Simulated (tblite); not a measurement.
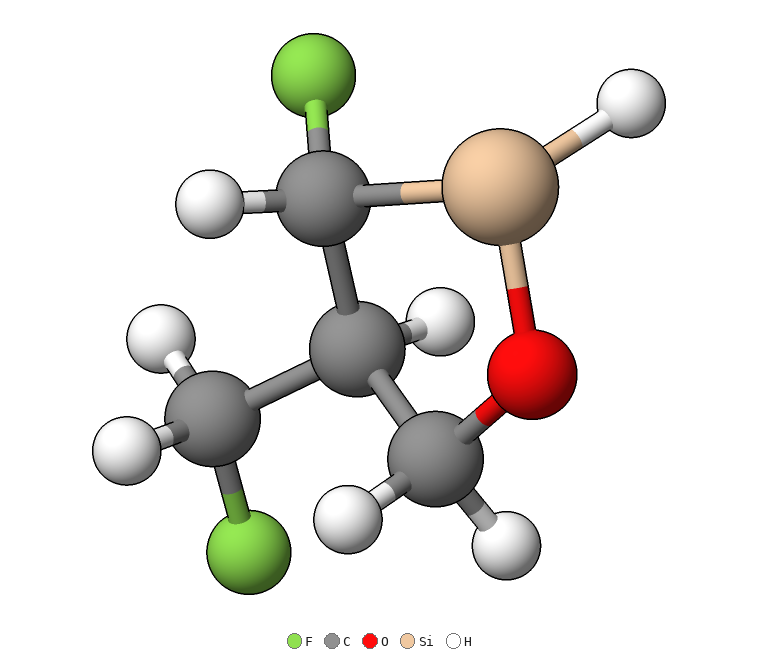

Source: calculation with tblite.

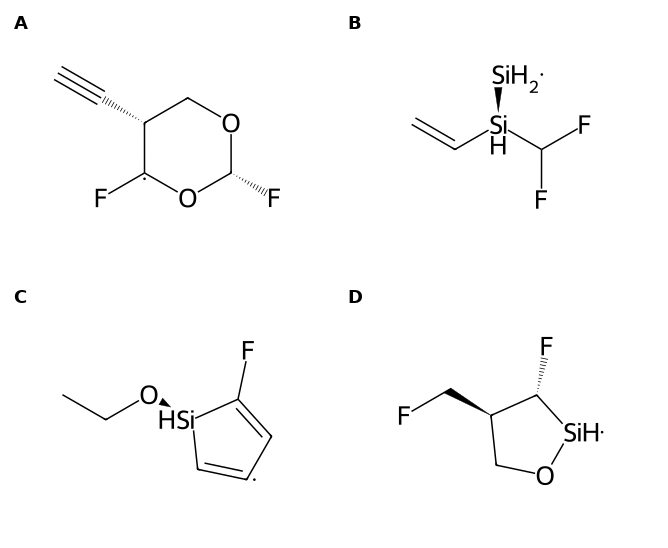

> Which structural formula matches the 3D model?

D, `FC[C@@H]1CO[SiH][C@H]1F`.

Timing: 4 timed runs behind this (inputs of 14 to 17 atoms) took 0.31 to 0.7 s of wall time each, on one thread of various AMD EPYC and Intel Xeon processors. The hosts were shared, so the times are rough.
